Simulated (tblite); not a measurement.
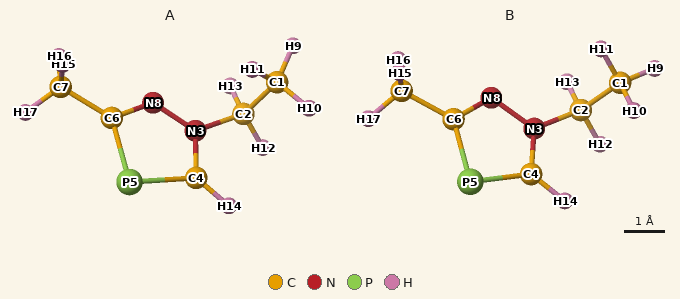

Two geometries of C5H9N2P, drawn at one scale. One is the start of a relaxation, the other its converged end. Style: ball-and-stick. Shown at a tilt.

Level of theory: GFN2-xTB geometry optimisation, gas phase (tblite 0.8.0). 

Which of the two is the end point?

Structure B is the relaxed one. H9 moves most after the best rigid fit: 0.79 Å. Largest moves by element: H 0.79 Å, N 0.17 Å, C 0.16 Å, P 0.04 Å. Near-neighbour distances that change, for instance: C4–P5 1.863 → 1.720 Å, C2–N3 1.497 → 1.441 Å, N3–N8 1.273 → 1.321 Å, P5–C6 1.813 → 1.774 Å. Bond angles that change, for instance: N3–N8–C6 122.5° → 111.2°, P5–C6–N8 105.7° → 114.7°, N3–C4–P5 104.2° → 112.5°. Groups turn about C1–C2 by about 40°. Over 72 geometry steps the energy falls by 98.9 kJ/mol. The run took 0.71 s on 1 thread of Arm Neoverse N1, on a shared host.
